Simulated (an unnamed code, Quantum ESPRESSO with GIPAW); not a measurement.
# The ²⁹Si spectrum of Ca₄Si₁₁O₂₆ glass and what it is made of

Silicate glass of composition Ca₄Si₁₁O₂₆, as a cell of 41 atoms that classical molecular dynamics quenched from the melt and PBE relaxed. GIPAW shieldings (PBE, Quantum ESPRESSO) of its 11 Si atoms became shifts by a line fitted to 11 measured values of crystals (zero: tetramethylsilane), with a scatter of 1.4 ppm. The spectrum is drawn for fast spinning at 18.8 T, each atom's line broadened by 4 ppm. The legend counts the atoms of each kind, Qⁿ having n bridging oxygens.

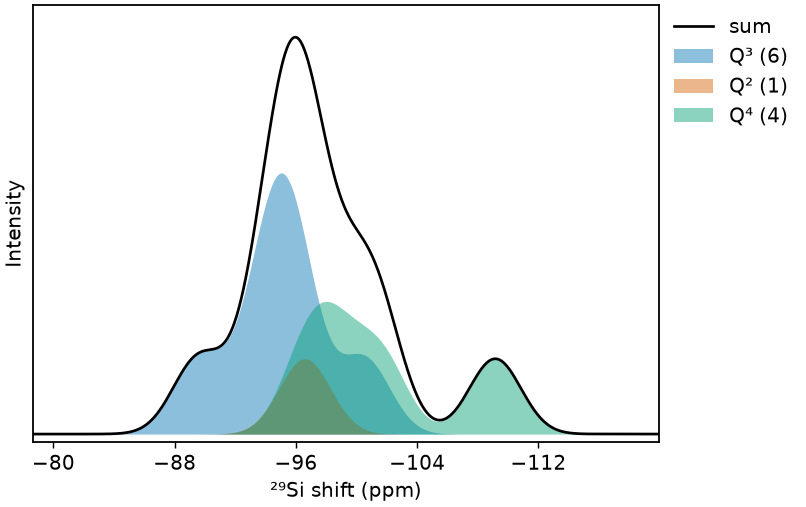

On average the isotropic shift is −95.0 ppm for Q³, −96.6 ppm for Q² (one atom) and −101.5 ppm for Q⁴. No two atoms of a glass have quite the same surroundings, which spreads their shifts into a band. Its humps here come from there being just 11 atoms. The cell is small and was cooled many orders of magnitude faster than a real melt, so the shares of the kinds of atom aren't those of the real glass; how the kinds differ is what it shows.

Values given without a source come from calculations.

Wall times in the study that this comes from, which may hold more runs than are used here (PBE, Ca4Si11O26, 41 atoms), on shared hosts:

| program | run | k-mesh | cutoff | hardware | wall time |
| --- | --- | --- | --- | --- | --- |
| unnamed code | cell relaxation | 2×2×2 | 420 eV | 4 threads of Arm Neoverse V1 | 3.6 min |
| unnamed code | SCF and fields at the nuclei | 2×2×2 | 420 eV | 4 threads of Arm Neoverse V1 | 29 s |

Each time is that of one step. Some steps read the files of earlier runs, which need not all be listed here.

[This study's Quantum ESPRESSO runs used a patched development version (8.0dev).]
